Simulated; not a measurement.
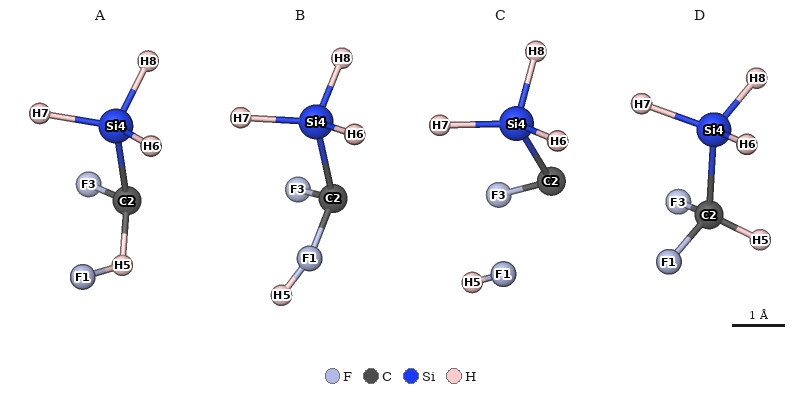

4 geometries from one relaxation of CH4F2Si, in shuffled order. A ball-and-stick model, seen from a free direction.



Computed with RKS PBE-D4/def2-SVP. Set-up: force threshold 0.03 eV/Å; at most 250 steps.

### Order the frames from highest to lowest energy.

B, C, A, D. They are steps 0, 18, 35, 46, at +144.8 kcal/mol, +87.5 kcal/mol, +75.1 kcal/mol relative to the last. The energy falls by 144.8 kcal/mol in 40 accepted moves (46 points after the start). The largest force component goes from 5.7 to 0.028 eV/Å. The line search rejected the trial steps at points 7, 10, 15, 17, 24, 27 of the run, counted from 0. The forces were under the threshold at step 16 (counted from 0), but the run went on from there. The atom that moves furthest after the best rigid fit is H5 (1.92 Å). By element the largest moves are H 1.92 Å, F 0.84 Å, C 0.58 Å, Si 0.16 Å. Among the contacts that change: F1–H5 0.910 → 2.019 Å, C2–H5 2.160 → 1.118 Å, Si4–H6 1.484 → 1.502 Å, C2–Si4 1.920 → 1.935 Å. New bonds form: C2–H5 (2.16 → 1.12 Å). Bonds break: F1–H5 (0.91 → 2.02 Å).

Run time: the run behind this (8 atoms in its input) took 49 s of wall time on 2 threads of Arm Neoverse V2. Command: `dft run in.yaml --threads 2 --pin off --events-out ev --progress --plain --max-ram 4352MiB`. The host was shared, so the time is rough. The program was a development build.
